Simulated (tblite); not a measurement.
# Geometry relaxation of C₃H₁₁BN₂Si (part 3 of 3)

The same run, continued: C₃H₁₁BN₂Si; GFN2-xTB geometry optimisation, gas phase (tblite 0.8.0). It belongs to a series of runs on one base structure; here: constitutional isomer.

Geometry of the input (Å):
```
C  -2.7365  -0.1477  0.0007
Si -1.0092  -0.1080  0.6914
C  -0.7334  1.6051  1.2376
N  -0.5608  2.7112  1.5527
C  0.1092  -0.6492  -0.6495
B  1.6423  -0.7177  -0.2912
N  2.2409  0.5340  0.3045
H  -3.1850  -1.1351  0.0818
H  -3.3536  0.6693  0.4349
H  -2.6189  0.0748  -1.0845
H  -1.0069  -1.0188  1.8686
H  -0.2022  -1.6987  -0.9292
H  -0.0298  -0.0459  -1.5571
H  2.2276  -0.9144  -1.3168
H  1.8873  -1.6279  0.4126
H  3.1039  0.2407  0.8626
H  2.5740  1.2060  -0.4231
H  1.6425  1.0289  0.9981
```

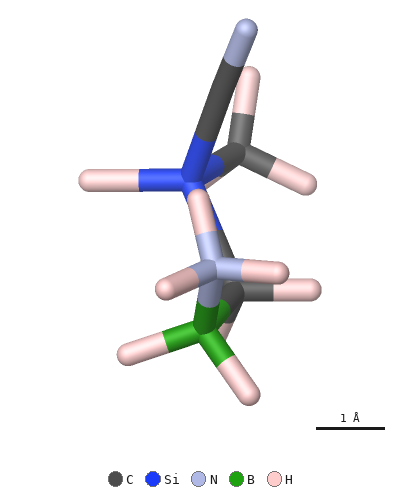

Figure 1. The input geometry (stick view, seen at an oblique angle).

Key numbers:

| quantity | value |
| --- | --- |
| outcome | converged |
| total energy | −565.3283 eV |
| hardware | 1 CPU thread, shared host |
| wall time | 1.4 s |
| peak memory | 0.18 GiB |

Hardware: one thread of Arm Neoverse N1. The machine was shared with other jobs.
